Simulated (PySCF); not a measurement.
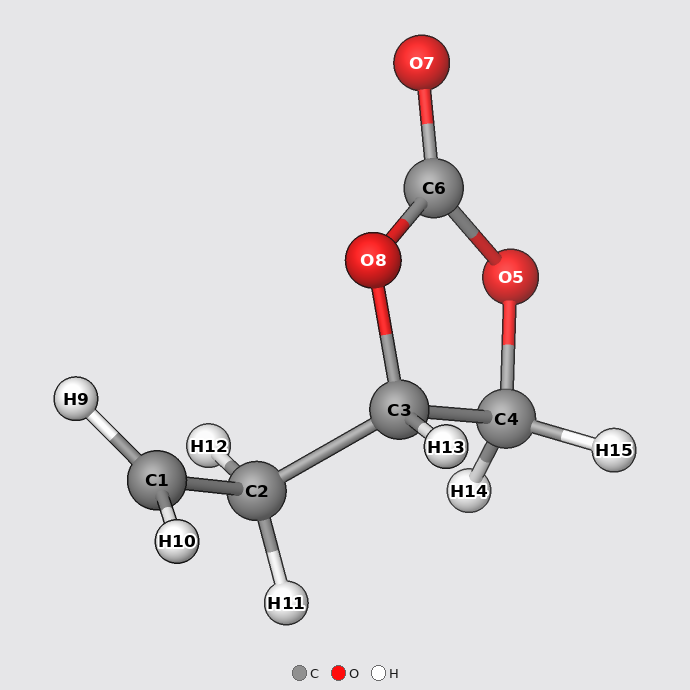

The species is neutral and a spin doublet. The geometry was computed by an optimisation with GFN2-xTB. No frequency run is at hand to confirm it as a minimum. Method: UKS B3LYP, pcH-1 on C H O, non-relativistic (PySCF 2.14.0).

Give the isotropic hyperfine couplings (Fermi-contact term alone) of C1, C2, C3, C4, O5, C6, O7, O8, H9, H10, H11, H12, H13, H14, H15.

```csv
atom,isotope,a_iso (MHz)
C1,13C,97.4
C2,13C,−33.0
C3,13C,86.3
C4,13C,1.8
O5,17O,0.2
C6,13C,−0.1
O7,17O,0.0
O8,17O,−0.6
H9,1H,−63.1
H10,1H,−62.4
H11,1H,62.5
H12,1H,15.3
H13,1H,−4.5
H14,1H,0.2
H15,1H,2.6
```

Timing: the PySCF run behind this (15 atoms in its input) took 69 s of wall time on one thread of Arm Neoverse V2, with a peak memory of 0.97 GiB. The host was shared with other jobs.
